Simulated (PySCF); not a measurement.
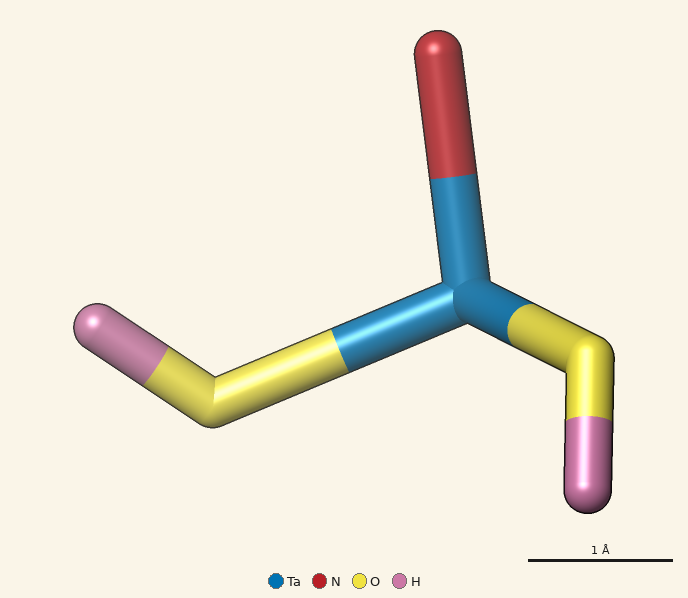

Rendered structure (stick style). Every bond is drawn as one stick, whatever its order.

The species is neutral and a spin singlet.

Count the atoms of each element.

Answer. H2NO2Ta, 6 atoms: 2 hydrogen, 1 nitrogen, 2 oxygen and 1 tantalum.

Give the symmetry (Schoenflies symbol).

Answer. C1.

The parts below concern this one geometry. Atoms keep their numbers from picture to picture. The computed structure is the end point of a B3LYP/def2-SVP with core potentials optimisation.

### Geometry

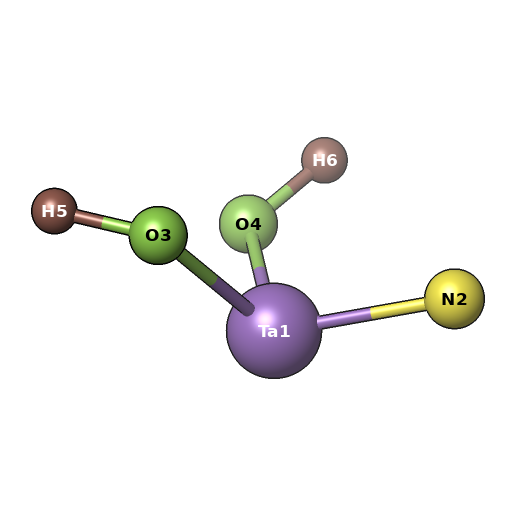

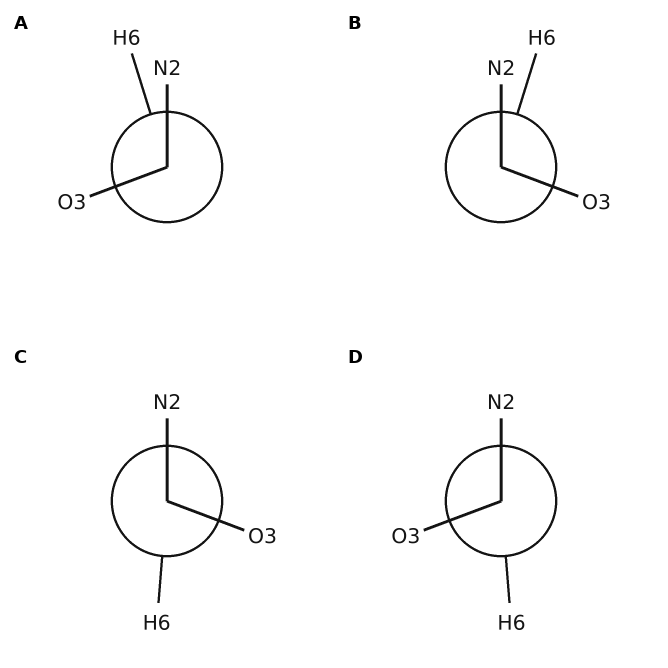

Atoms fade into the background with distance from the viewer. Bonds that would overlap in a projection are set slightly apart.

Which Newman projection shows the view along Ta1–O4, with Ta1 in front?

Answer. A. The torsion angle O3–Ta1–O4–H6 is 106°, anticlinal.

### Charges

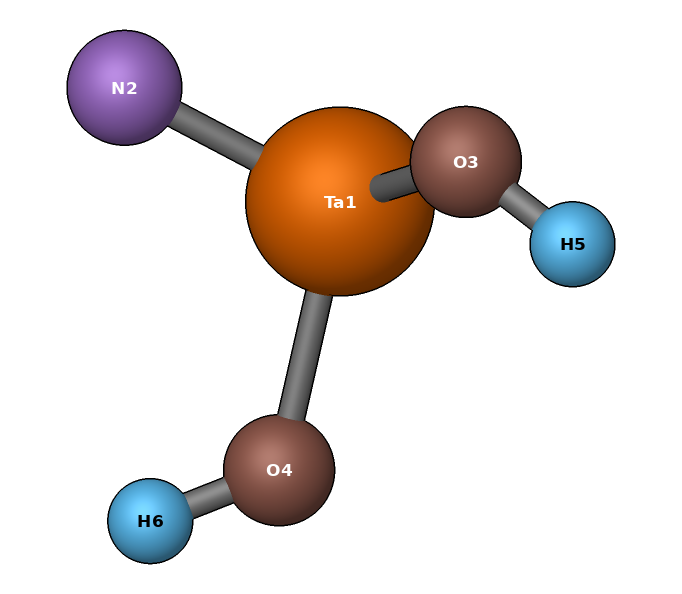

The questions are on atomic polar tensor charges. Level of theory: RKS-based B3LYP, Ta def2-SVP with ECP60, N def2-SVP, O def2-SVP, H def2-SVP; scalar-relativistic core potentials; density fitting (PySCF 2.14.0).

Which atom carries the highest charge (most positive or least negative)?

Answer. Ta1 (1.56 e).

And the lowest?

Answer. O4 (−0.79 e).

List the atomic polar tensor charges.

```
atom  value (e)
 Ta1       1.56
  N2      −0.61
  O3      −0.76
  O4      −0.79
  H5       0.29
  H6       0.32
```

### Bond orders

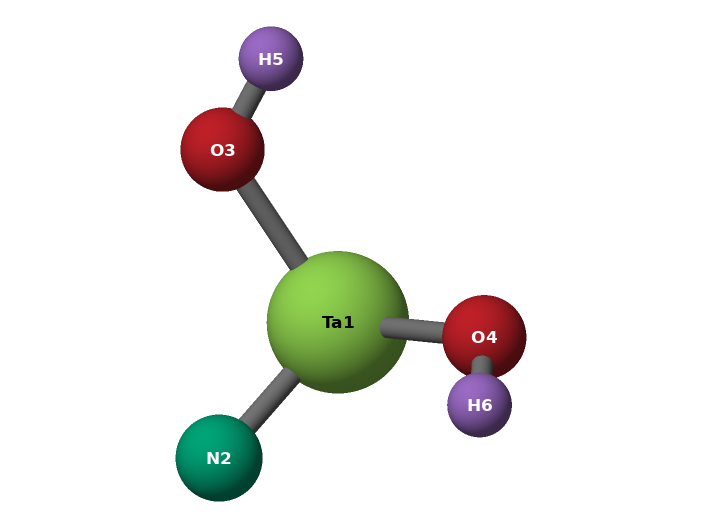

Every bond is drawn as one stick. Computed with B3LYP/def2-SVP, core potentials on Ta (PySCF 2.14.0).

Which bond has the highest Mayer bond order?

Answer. Ta1–N2, 3.00, at a length of 1.708 Å.

List the Mayer bond orders of Ta1–N2, Ta1–O3, Ta1–O4, O3–H5, O4–H6.

| bond | Mayer order | length (Å) |
| --- | --- | --- |
| Ta1–N2 | 3.00 | 1.708 |
| Ta1–O3 | 1.20 | 1.951 |
| Ta1–O4 | 1.24 | 1.933 |
| O3–H5 | 0.94 | 0.969 |
| O4–H6 | 0.93 | 0.966 |

### Vibrations

Harmonic vibrations computed with RKS-based B3LYP, Ta def2-SVP with ECP60, N def2-SVP, O def2-SVP, H def2-SVP; scalar-relativistic core potentials; density fitting (PySCF 2.14.0) at a stationary point of the same level.

List the wavenumbers.

Answer. 12 modes: 150, 241, 288, 449, 566, 647, 653, 671, 708, 1053, 3807, 3851 cm⁻¹.

This isn't the lowest structure that the search found: a singlet minimum of Cs symmetry lies 26 kJ/mol lower at the level of the geometry.

Cost: one of the runs behind this, made with PySCF (6 atoms in its input), took 66 s on 4 threads (processor not recorded).
